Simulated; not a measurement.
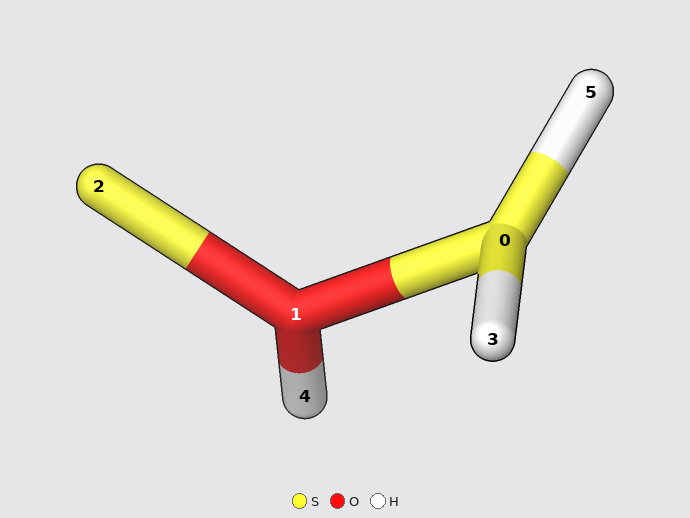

Starting geometry of the run. Atoms are numbered from 0, in the order of the input.

Input:

```yaml
crystal:
  periodic: [false, false, false]
  atoms:
    - {symbol: S, position_ang: [-1.093529, -1.012082, -0.737391]}
    - {symbol: O, position_ang: [0.353737, -0.292537, -0.081890]}
    - {symbol: S, position_ang: [0.518952, 0.297412, 1.551115]}
    - {symbol: H, position_ang: [-1.395454, 0.094288, -1.448005]}
    - {symbol: H, position_ang: [1.174543, -0.672990, -0.442522]}
    - {symbol: H, position_ang: [-1.689392, -2.117613, -0.215521]}
basis:
  gaussian: {orbitals: def2-SVP}
total_charge: 1
hamiltonian: {xc: pbe, dispersion: d4}
relax: {f_tol: 0.03, max_steps: 250}
```

Command:

```sh
dft run in.yaml --threads 2 --pin off --events-out ev --progress --plain --max-ram 4352MiB
```

What the program printed (its end):

```
mean field -23736.14302553 eV, -872.2871672526 hartree, gradient 4.5e-5 eV, S^2 0.000000; 3 other end points of the search recorded, 0 dependent functions left out
the calculation of the forces begins
reference -23736.14305032 eV, -872.2871681636 hartree; 21, 21 occupied and 44, 44 virtual orbitals, 727 factors
Total energy: -23736.22164755 eV, -872.2900565584 hartree
Atom 0 at    -1.145376    -1.550073    -1.181233 Å, force    -0.008211     0.002605     0.000125 eV/Å
Atom 1 at     0.522895     0.092343     0.248964 Å, force     0.001655    -0.002762    -0.027113 eV/Å
Atom 2 at     1.004455    -0.009693     1.791857 Å, force     0.007677    -0.001776     0.025102 eV/Å
Atom 3 at    -1.702566    -0.427323    -1.732121 Å, force    -0.000397    -0.007735     0.002253 eV/Å
Atom 4 at     1.218122    -0.270201    -0.365876 Å, force    -0.005844     0.005955     0.005604 eV/Å
Atom 5 at    -2.028673    -1.538576    -0.135806 Å, force     0.005120     0.003714    -0.005970 eV/Å
Dipole moment:    -0.033615     0.016693    -0.166366 e Å
```

Time and hardware: the run behind this (6 atoms in its input) needed 19 s of wall time on 2 threads of Arm Neoverse V2. The host was shared with other jobs. The program was a development build.
